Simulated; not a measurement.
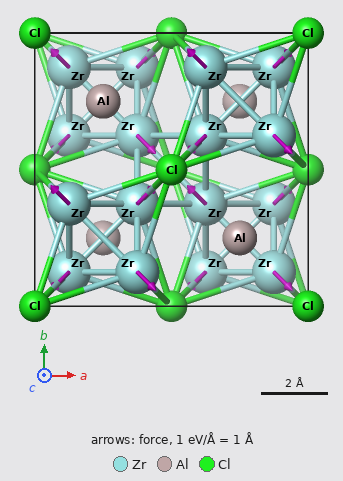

Starting geometry of a crystal of Zr₄AlCl (a generated structure, set up in F-43m) (coarse preliminary run) with the computed forces as purple arrows. Style: ball-and-stick. Shown: the conventional cell (4 times the calculation's cell), along the c axis. Lengths and directions refer to the drawn axes.

Method: DFT PBE, scalar-relativistic, plane waves, PAW. (plane-wave cutoff 420 eV; k-point mesh 4 × 4 × 4; occupations gaussian; smearing width 0.1 eV; no spin polarisation; cell and atoms relaxed; force threshold 0.04 eV/Å; at most 70 steps)

### Is this structure relaxed? If not, where do the atoms go?

It isn't relaxed: the largest force vector, on Zr atoms, is 1.00 eV/Å. The atoms end up moving mostly along the starting forces (cosine between the two patterns 1.00). The energy falls by 46.5 meV per atom in 3 accepted moves (5 points after the start). Largest force component: 0.58 eV/Å at the start, 0.0034 eV/Å at the end. The pressure goes from −4.49 to −0.03 GPa. The line search rejected the trial step at point 1 of the run, counted from 0. The SCF was repeated once at an unchanged geometry on a basis and grid sized afresh for the cell, which shifted the energy by 0.2 meV per atom at most. The largest moves relative to the cell, 0.045 Å, are those of Zr atoms. Al and Cl stay in place. Cell: a = b = c 8.395 → 8.169 Å (−2.7 %). Volume −7.8 %. Among the contacts that change: Zr–Zr 2.966 → 2.813 Å, Cl–Zr 3.480 → 3.395 Å, Zr–Zr 2.970 → 2.963 Å. The space group stays F-43m (No. 216).

The PBE cell relaxation behind this (6 atoms in its input) needed 25 s of wall time on one thread of Arm Neoverse V1, with a peak memory of 0.36 GiB. The command was `dft run input.yaml --threads 1 --pin off --max-ram 2048MiB --backend cpu --events-out ev --progress --plain --runs-dir out`. The host was shared, and the program was a development build.
